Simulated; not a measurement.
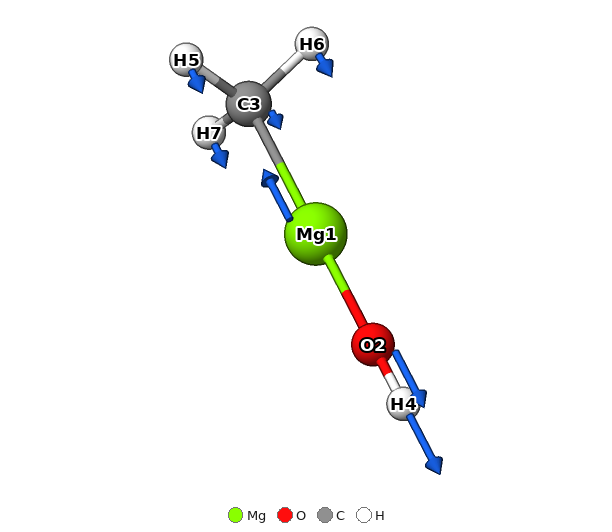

The arrows show one normal mode. Harmonic vibrations computed with RKS PBE0-D4/def2-TZVP at a stationary point of the same level.

What kind of motion is it?

Mostly Mg–O stretching.

At what wavenumber does it lie?

818 cm⁻¹; it is mode 8 of 15 counted from the lowest.

Cost: the PBE0-D4/def2-TZVP vibrational analysis behind this (7 atoms in its input) needed 20 s of wall time on 4 threads (processor not recorded). The program was a development build.
